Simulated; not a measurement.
# One crystal, many levels of theory: SnO2 (1T monolayer)

Aim: the gap of SnO2 (1T monolayer) at several levels of theory on one structure, with the time that each takes.

Program: an electronic-structure code. Level of theory: density functionals, hybrids and G0W0, plane waves, PAW. Results are calculated unless marked as measured.

## 1. The starting structure

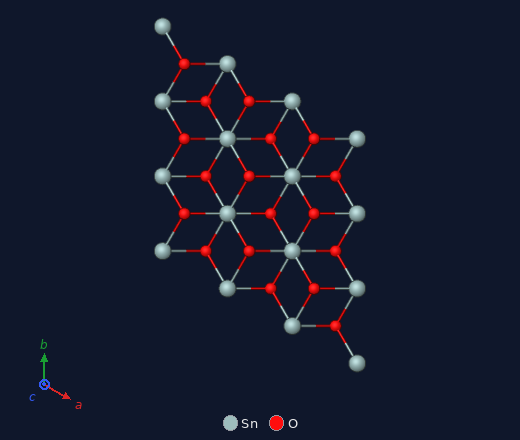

The starting structure, seen from above (tin teal, oxygen red). 3×3×1 cells are drawn. Some periodic images of atoms are drawn too.

The cell holds 3 atoms: 1 Sn and 2 O. Its edges and angles: a = 3.191 Å, b = 3.191 Å, c = 27.200 Å, α = 90.0°, β = 90.0°, γ = 120.0°. Vacuum lies along c.

The structure was relaxed with PBEsol. The runs that relaxed it are not among those shown. The Coulomb interaction is cut off across the vacuum.

## 2. PBEsol on the 9×9×1 mesh

The cheap functional maps the bands first; the places of the edges decide which points the dearer methods must see.

This step: DFT, PBEsol, plane waves, PAW; PAW set soft_1.

File input.yaml:

```yaml
crystal:
  lattice:
    - [3.1913106965, 0.0, 0.0]
    - [-1.5956553482, 2.7637561345, 0.0]
    - [0.0, 0.0, 27.2]
  atoms:
    - { symbol: Sn, position: [0.0, 0.0, 0.5] }
    - { symbol: O, position: [0.3333333333, 0.6666666667, 0.5369635201] }
    - { symbol: O, position: [0.6666666667, 0.3333333333, 0.4630364799] }
  periodic: [true, true, false]
kpoints:
  mp_grid: { grid: [9, 9, 1] }
  band_path:
    path:
      - [0, 0, 0]
      - [0.5, 0, 0]
      - [0.3333333333333, 0.3333333333333, 0]
      - [0, 0, 0]
    npoints: 10
hamiltonian:
  xc: pbesol
  pseudopotentials: { kind: paw, paw: { folder: soft_1 }, xc_functional: pbe }
scf:
  occupations: { method: fermi_dirac, width: 0.02 }
  n_extra_bands: 5
output:
  eigenvalues: true
  write_density: true
  write_potential: true
  elf: true
  volumetric_format: npy
```

Run with:

```
$ dft run input.yaml --threads 4 --pin off --max-ram 17510MiB --backend cpu --events-out ev --progress --plain --runs-dir out
```

Numbers of over 12 decimals in the logs are rounded to 6 here.

The log of the run:

```text
scf.n_extra_bands = 5 over 13 filled bands (N_el = 26.0): the run solves 18 bands
Engine: dft, aarch64-unknown-linux-gnu
Pseudopotentials: kind: paw
Pseudopotential: Sn, paw, valence charge 14, recommended cutoff 420 eV (normal), soft_1/Sn.paw
Pseudopotential: O, paw, valence charge 6, recommended cutoff 420 eV (normal), soft_1/O.paw
Functional definition: PBEsol
  exchange = pbesol_x
  correlation = pbesol_c
Crystal: 3 atoms, lattice volume = 239.904 Å³
Basis set: ecut = 420 eV, 4759 PW (Γ)
Bands: 18, of which v1, the nominal top of the filled ones, is band 13 counted from 1 (12 counted from 0)
Symmetry: 12 space group operations
Space group: P-3m1 (ITA 164), of the structure as read, at distance tolerance 6.2e-5 Å
k-points: 12 of 81
Non-local potential: Sn, projectors of the file, l = 0: 2, l = 1: 2, l = 2: 2, l = 3: 1
Non-local potential: O, projectors of the file, l = 0: 2, l = 1: 2, l = 2: 1
PAW form: soft (Blöchl's): semilocal exchange-correlation on the pseudo side does not see the compensation charge
PAW frozen core: Sn, regenerated for the run's functional, and the local potential with it (the file was generated under x = pbe(κ = 0.804, μ = 0.219515), c = pbe(β = 0.066725))
PAW frozen core: O, regenerated for the run's functional, and the local potential with it (the file was generated under x = pbe(κ = 0.804, μ = 0.219515), c = pbe(β = 0.066725))
PAW one-centre angular grid: Sn, 590 points (default); XC on 64 Gauss nodes
PAW one-centre angular grid: O, 110 points (default); XC on 64 Gauss nodes
Initial density: superposition of atomic densities (neutral atoms: chi_scale 0, normalization atom)
Initial wavefunctions: pseudopotential atomic-orbital guess
Functional: x = pbesol(κ = 0.804, μ = 0.123457), c = pbesol(β = 0.046)
SCF iter   1: F=—  HF=-7073.687965 eV  |F-HF|=—  |Δ(HF+E_count)|=         —  Δρ=5.99e-2  dr2=9.17e0  ethr=3.10e-3  ⟨swp⟩=14.0  Hψ=2028  notcnv=0
preconditioner: auto → none  [insulator: Δε(μ)=4.438 eV  Ē_g=20.005 eV  σ=0.020 eV  W_gap=1.00  n_scr=16 (ndim 8)  ℏωp=12.2 eV  f_vac=0.798  D(μ)=0.00/eV (n_scr^D=0)  ε∞_Penn≈1.4]
SCF iter   2: F=—  HF=-7071.831676 eV  |F-HF|=—  |Δ(HF+E_count)|=    1.86e0  Δρ=4.28e-2  dr2=2.66e0  ethr=3.10e-3  ⟨swp⟩=5.5  Hψ=799  notcnv=0  defer=12
SCF iter   3: F=—  HF=-7071.090460 eV  |F-HF|=—  |Δ(HF+E_count)|=   7.41e-1  Δρ=9.77e-3  dr2=1.06e-1  ethr=3.10e-3  ⟨swp⟩=3.8  Hψ=634  notcnv=0  defer=12
SCF iter   4: F=—  HF=-7071.077599 eV  |F-HF|=—  |Δ(HF+E_count)|=   1.29e-2  Δρ=9.77e-4  dr2=1.71e-3  ethr=4.09e-4  ⟨swp⟩=3.8  Hψ=456  notcnv=0  defer=12
SCF iter   5: F=—  HF=-7071.076776 eV  |F-HF|=—  |Δ(HF+E_count)|=   8.23e-4  Δρ=3.31e-4  dr2=1.08e-4  ethr=6.56e-6  ⟨swp⟩=4.4  Hψ=622  notcnv=0  defer=12
SCF iter   6: F=—  HF=-7071.076775 eV  |F-HF|=—  |Δ(HF+E_count)|=   7.35e-7  Δρ=2.12e-4  dr2=5.83e-5  ethr=4.17e-7  ⟨swp⟩=2.9  Hψ=453  notcnv=0  defer=12
SCF iter   7: F=—  HF=-7071.076749 eV  |F-HF|=—  |Δ(HF+E_count)|=   2.63e-5  Δρ=6.17e-5  dr2=4.63e-6  ethr=2.24e-7  ⟨swp⟩=2.6  Hψ=402  notcnv=0  defer=12
SCF iter   8: F=—  HF=-7071.076747 eV  |F-HF|=—  |Δ(HF+E_count)|=   1.68e-6  Δρ=8.84e-6  dr2=1.33e-7  ethr=1.78e-8  ⟨swp⟩=2.6  Hψ=435  notcnv=0  defer=12
SCF iter   9: F=-7071.076747 eV  HF=-7071.076747 eV  |F-HF|=6.40e-10  |Δ(HF+E_count)|=   4.54e-8  Δρ=8.01e-7  dr2=1.00e-9  ethr=3.85e-10  ⟨swp⟩=16.4  Hψ=1118  notcnv=0
SCF 1 converged in 9 iterations: F = -7071.076747 eV  dr2 = 1.00e-9
[...]
NSCF: frozen V_eff on 31 k-points
WARN: The output density's exchange-correlation potential varies sharply where the density is thin. Do not read a vacuum level from v_tot or v_xc, or from such a field of the output density. On a cell that repeats whose density bears no net charge and no dipole along the vacuum's axis use v_es (v_loc + v_h of the components); under efield.dipole_correction with no amplitude use v_es + v_field, which holds any externa [...]
SCF converged after 9 iterations
Free energy (F): -7071.076747 eV
Harris-Foulkes:  -7071.076747 eV  (|F-HF|=6.40e-10)
Internal energy: -7071.076747 eV  (E = F + TS)
E sigma→0 (E₀):  -7071.076747 eV
Fermi energy:    -6.980464 eV
--- Per-component energies (eV) ---
  E_band       = -505.223082
  E_kinetic    = 506.378021
  E_local      = -42023.279765  (includes V_loc(G=0)·N_el)
  E_nonlocal   = 252.487236
  E_hartree    = 20717.471462
  E_xc         = -265.193915
  E_vxc        = -260.956815  (∫ρ·V_xc dr)
  E_paw        = -4613.332566  (= ΣΔE_a)
  E_vpaw       = -414.795525  (= ΣTr[D̂ρ^β])
  E_aug_tail   = 0.001861  (compensation charges beyond the density's cutoff)
  E_ewald      = 18354.035504
  E_core_change = 0.355415  (= ΣΔE_core)
  E_smearing   = -0.000000  (= −TS)
  E_closure    = 0.000000  (closes the sum)
  Σ components = -7071.076747   (vs F -7071.076747, Δ=0.00e0)
--- Band table (eV; the first three rows and the last of 12) ---
  k-point 0: bands = [... 9 lower, -9.5918, -9.0955, -9.0955, -9.0143, -5.6039, -2.5698, -0.1656 (-0.1815°), -0.1552, ... 1 higher]
  k-point 1: bands = [... 9 lower, -9.9017, -9.4443, -8.9679, -8.7273, -5.0058, -2.1284, 0.0369 (0.0250°), 0.0841, ... 1 higher]
  k-point 2: bands = [... 9 lower, -10.4670, -9.6770, -8.8433, -8.5978, -3.8556, -1.3228, 0.4742 (0.4727°), 0.8343, ... 1 higher]
  k-point 11: bands = [... 9 lower, -12.0165, -11.0427, -8.5486, -8.5486, -1.8729, 1.5980, 2.0405, 2.0405, ... 1 higher]
  ° read free of the cell's end (the report's vacuum.weakly_bound_levels)
```

Elapsed: 2.4 s, on 4 threads of Arm Neoverse V1, shared host; peak memory 0.56 GiB.

This step gave:

| Property | Result |
| --- | --- |
| filled bands | 13 |
| gap | 2.796 eV |
| valence top at | k = (0.233, 0.233, 0.000) |
| conduction bottom at | Γ |
| least direct gap | 3.397 eV |
| cell height | 27.2 Å |
| thickness between outer atoms | 2.011 Å |
| ionisation potential (top face) | 8.399 eV |
| electron affinity (top face) | 5.604 eV |

The gap is indirect, with the least direct gap 0.60 eV higher.

## 3. PBEsol+SOC on the 9×9×1 mesh

Spin-orbit coupling can split or shift the edges; a non-collinear run measures by how much.

This step: DFT, PBEsol with spin-orbit coupling, plane waves, PAW; PAW set soft_1.

input.yaml, the sections that differ from step 2:

```yaml
hamiltonian:
  xc: pbesol
  pseudopotentials: { kind: paw_fr, paw: { folder: soft_1 }, xc_functional: pbe }
scf:
  occupations: { method: fixed }
  n_extra_bands: 10
magnetization:
  noncollinear: true
  spin_orbit: true
output:
  eigenvalues: true
# crystal, kpoints: as in step 2
```

The log of the run:

```text
[...]
non-collinear run that drives no moment, with spin-orbit: no starting moment large enough to seed its density (crystal.atoms[].spin), no starting occupations that ask for one, no magnetisation constraint and no magnetic field, so the semilocal B_xc is pinned to zero
Crystal: 3 atoms, lattice volume = 239.904 Å³
Basis set: ecut = 420 eV, 4759 PW (Γ)
Bands: 36, of which v1, the nominal top of the filled ones, is band 26 counted from 1 (25 counted from 0)
Symmetry: 12 space group operations + 12 with time reversal
[...]
k-points: 12 of 81
Projection manifold: j_resolved (fully-relativistic pseudo-atomic orbitals)
[...]
SCF iter   1: F=—  HF=-7075.759893 eV  |F-HF|=—  |Δ(HF+E_count)|=         —  Δρ=5.99e-2  dr2=9.17e0  dr2_m=0.00e0 (ungated)  ethr=3.10e-3  |M|=0.00e0 ∫|m|=0.00e0 μB  |m|>n=0.0e0 m-floor=0.0e0 τ_xc=0.0e0  β_m=0.30  ⟨swp⟩=7.2  Hψ=1267  notcnv=0  defer=66
[...]
Magnetization: |M| = 0.0000 μB,  M = (+0.0000, +0.0000, +0.0000) μB
Absolute magnetization: 0.0000 μB (∫|m|)
  site 0: m = (+0.0000, +0.0000, +0.0000) μB, |m| = 0.0000 μB  (R = 0.87 Å)
  site 1: m = (+0.0000, +0.0000, +0.0000) μB, |m| = 0.0000 μB  (R = 0.87 Å)
  site 2: m = (+0.0000, +0.0000, +0.0000) μB, |m| = 0.0000 μB  (R = 0.87 Å)
Free energy (F): -7073.158004 eV
[...]
Internal energy: -7073.158004 eV  (E = F + TS)
E sigma→0 (E₀):  -7073.158004 eV
Fermi energy:    -8.406783 eV
[...]
--- Band table (eV; the first three rows and the last of 12) ---
  k-point 0: bands = [... 22 lower, -9.0848, -9.0848, -9.0145, -9.0145, -5.5997, -5.5997, -2.5961, -2.5961, ... 6 higher]
  k-point 1: bands = [... 22 lower, -8.9667, -8.9667, -8.7271, -8.7271, -5.0022, -5.0022, -2.1544, -2.1544, ... 6 higher]
  k-point 2: bands = [... 22 lower, -8.8425, -8.8425, -8.5978, -8.5978, -3.8522, -3.8522, -1.3502, -1.3502, ... 6 higher]
  k-point 11: bands = [... 22 lower, -8.5539, -8.5539, -8.5428, -8.5428, -1.8681, -1.8681, 1.4887, 1.4887, ... 6 higher]
  ° read free of the cell's end (the report's vacuum.weakly_bound_levels)
[key lines of the parts left out:]
SCF converged after 8 iterations
```

Run time: 20 s. Hardware: 4 threads; peak memory 0.95 GiB.

Numbers from this step:

```yaml
filled_bands: 26
gap: 2.800 eV
valence_top_at: k = (0.233, 0.233, 0.000)
conduction_bottom_at: Γ
least_direct_gap: 3.400 eV
cell_height: 27.2 Å
thickness_between_outer_atoms: 2.011 Å
ionisation_potential_top_face: 8.399 eV
electron_affinity_top_face: 5.600 eV
```

The gap is that of PBEsol.

## 4. r2SCAN on the 9×9×1 mesh

The meta-GGA depends on the orbitals through the kinetic-energy density, which usually opens the gap somewhat.

This step: DFT, r2SCAN, plane waves, PAW; PAW set soft_1.

File input.yaml:

```yaml
crystal:
  lattice:
    - [3.1913106965, 0.0, 0.0]
    - [-1.5956553482, 2.7637561345, 0.0]
    - [0.0, 0.0, 27.2]
  atoms:
    - { symbol: Sn, position: [0.0, 0.0, 0.5] }
    - { symbol: O, position: [0.3333333333, 0.6666666667, 0.5369635201] }
    - { symbol: O, position: [0.6666666667, 0.3333333333, 0.4630364799] }
  periodic: [true, true, false]
kpoints:
  mp_grid: { grid: [9, 9, 1] }
  band_path:
    path:
      - [0.0, 0.0, 0.0]
      - [0.5, 0.0, 0.0]
      - [0.3333333333, 0.3333333333, 0.0]
      - [0.2333333333, 0.2333333333, 0.0]
      - [0.05, 0.0, 0.0]
    npoints: 1
hamiltonian:
  xc: r2scan
  pseudopotentials: { kind: paw, paw: { folder: soft_1 } }
scf:
  occupations: { method: fixed }
  n_extra_bands: 5
output:
  eigenvalues: true
  write_density: true
  write_potential: true
  elf: true
  volumetric_format: npy
```

The log of the run:

```text
[...]
Crystal: 3 atoms, lattice volume = 239.904 Å³
Basis set: ecut = 500 eV, 6069 PW (Γ), exchange–correlation on 96×96×800 points (64 copies of the dense FFT grid, shifted against one another)
Bands: 18, of which v1, the nominal top of the filled ones, is band 13 counted from 1 (12 counted from 0)
Symmetry: 12 space group operations
[...]
k-points: 12 of 81
[...]
k-point 1: bands = [... 9 lower, -10.2502, -9.7868, -9.3188, -9.1022, -4.7594, -1.6643 (-1.6643°), 0.3028 (0.2344°), 0.3415, ... 1 higher]
  k-point 2: bands = [... 9 lower, -10.8123, -10.0324, -9.1899, -8.9794, -3.5567, -0.8307 (-0.8307°), 0.8542 (0.8405°), 1.0944, ... 1 higher]
  k-point 11: bands = [... 9 lower, -12.3601, -11.3594, -8.9218, -8.9218, -1.4257, 2.2006, 2.7004, 2.7004, ... 1 higher]
  ° read free of the cell's end (the report's vacuum.weakly_bound_levels)
[key lines of the parts left out:]
SCF converged after 9 iterations
Free energy (F): -7175.561714 eV
Fermi energy:    -8.785291 eV
```

The job ended after 4.4 s (4 threads; peak memory 0.9 GiB; 16 s of CPU time).

This step gave:

| Quantity | Value |
| --- | --- |
| gap | 3.409 eV |
| valence top at | k = (0.233, 0.233, 0.000) |
| conduction bottom at | Γ |
| least direct gap | 4.001 eV |
| ionisation potential (top face) | 8.777 eV |
| electron affinity (top face) | 5.368 eV |

The gap stands +0.61 eV against PBEsol.

## 5. HSE06 on the 6×6×1 mesh

The screened hybrid is the usual rung above semilocal functionals: a quarter of exact exchange, cut off beyond a few ångström.

This step: DFT, HSE06, plane waves, PAW; PAW set soft_1.

input.yaml: that of step 4 with these lines changed.

```diff
@@ -11,3 +11,3 @@
 kpoints:
-  mp_grid: { grid: [9, 9, 1] }
+  mp_grid: { grid: [6, 6, 1] }
   band_path:
@@ -21,3 +21,3 @@
 hamiltonian:
-  xc: r2scan
+  xc: hse06
   pseudopotentials: { kind: paw, paw: { folder: soft_1 } }
@@ -26,2 +26,3 @@
   n_extra_bands: 5
+  convergence: { dr2_threshold: 1.0e-10 }
 output:
```

The log of the run:

```text
[...]
davidson cushion auto → on  (no smearing: the cushion is to keep the highest requested band from converging to the state above it; pin scf.eigensolver.cushion to override)
Crystal: 3 atoms, lattice volume = 239.904 Å³
Basis set: ecut = 420 eV, 4759 PW (Γ)
Bands: 18, of which v1, the nominal top of the filled ones, is band 13 counted from 1 (12 counted from 0)
Symmetry: 12 space group operations
[...]
k-points: 7 of 36
[...]
k-point 0: bands = [... 9 lower, -10.6804, -10.2102, -10.1826, -10.1826, -5.1822, -1.9894, -0.0930, -0.0897, ... 1 higher]
  k-point 1: bands = [... 9 lower, -11.3154, -10.7157, -9.9545, -9.8529, -3.9194, -1.0890, 0.3628, 0.4955, ... 1 higher]
  k-point 2: bands = [... 9 lower, -12.1923, -10.9312, -9.8329, -9.7596, -2.2806, -0.3614, 1.6198, 2.1046, ... 1 higher]
  k-point 6: bands = [... 9 lower, -13.3324, -12.2157, -9.7366, -9.7366, -0.9744, 2.5212, 3.0293, 3.0293, ... 1 higher]
  the weakly bound empty levels are not read free of the cell's end (exact_exchange)
[key lines of the parts left out:]
Free energy (F): -7162.236604 eV
Fermi energy:    -9.627176 eV
```

The job ended after 41 s (4 threads; peak memory 2.6 GiB; 2.5 min of CPU time).

Numbers from this step:

```yaml
gap: 4.416 eV
valence_top_at: k = (0.233, 0.233, 0.000)
conduction_bottom_at: Γ
least_direct_gap: 4.982 eV
ionisation_potential_top_face: 9.599 eV
electron_affinity_top_face: 5.182 eV
```

The gap stands +1.62 eV against PBEsol.

## 6. PBE0 on the 6×6×1 mesh

PBE0 keeps its quarter of exact exchange at all distances, which suits crystals with ε∞ near 4 best.

This step: DFT, PBE0, plane waves, PAW; PAW set soft_1.

input.yaml: that of step 5 with these lines changed.

```diff
@@ -21,3 +21,3 @@
 hamiltonian:
-  xc: hse06
+  xc: pbe0
   pseudopotentials: { kind: paw, paw: { folder: soft_1 } }
@@ -26,8 +26,3 @@
   n_extra_bands: 5
-  convergence: { dr2_threshold: 1.0e-10 }
 output:
   eigenvalues: true
-  write_density: true
-  write_potential: true
-  elf: true
-  volumetric_format: npy
```

The log of the run:

```text
[...]
Crystal: 3 atoms, lattice volume = 239.904 Å³
Basis set: ecut = 420 eV, 4759 PW (Γ)
Bands: 18, of which v1, the nominal top of the filled ones, is band 13 counted from 1 (12 counted from 0)
Symmetry: 12 space group operations
[...]
k-points: 7 of 36
[...]
SCF iter   4: F=-7158.601798 eV  HF=-7158.602251 eV  |F-HF|=4.52e-4  |Δ(HF+E_count)|=   8.15e-3  Δρ=7.30e-4  dr2=5.93e-4  ethr=4.27e-4  ⟨swp⟩=2.1  Hψ=601  notcnv=0  defer=1
[...]
k-point 0: bands = [... 9 lower, -11.0755, -10.6238, -10.5807, -10.5807, -4.8468, -1.6364, 0.0402, 0.0411, ... 1 higher]
  k-point 1: bands = [... 9 lower, -11.7182, -11.1235, -10.3513, -10.2610, -3.5637, -0.7338, 0.5237, 0.6266, ... 1 higher]
  k-point 2: bands = [... 9 lower, -12.6012, -11.3459, -10.2323, -10.1694, -1.9062, -0.0054, 1.8824, 2.2436, ... 1 higher]
  k-point 6: bands = [... 9 lower, -13.7532, -12.6351, -10.1459, -10.1459, -0.5883, 2.8946, 3.4110, 3.4110, ... 1 higher]
  the weakly bound empty levels are not read free of the cell's end (exact_exchange)
[key lines of the parts left out:]
Free energy (F): -7161.668689 eV
Fermi energy:    -10.035296 eV
```

The job ended after 40 s (4 threads; peak memory 2.6 GiB).

This step gave:

```yaml
gap: 5.160 eV
valence_top_at: k = (0.233, 0.233, 0.000)
conduction_bottom_at: Γ
least_direct_gap: 5.724 eV
ionisation_potential_top_face: 10.01 eV
electron_affinity_top_face: 4.847 eV
```

The gap stands +2.36 eV against PBEsol.

(Continued in part 2 of 2.)

[Paths, hosts, dates, memory and timing lines, banners, echoed tables and standing remarks are left out of the program output.]

[Logs are printed without paths, hosts, clocks, repeated set-up lines and the standing remarks that a program may print on its own settings, such as how far it seeks lower states.]

[Runs of the session that timed out or met a known fault of the program may be left out.]

[Cells called generated may have been cut or substituted from an entry of the Crystallography Open Database or the Materials Project.]

[Hosts, paths, dates, database ids (printed as entryN), source tags and the programs' standing remarks are cut or masked in the printed files.]
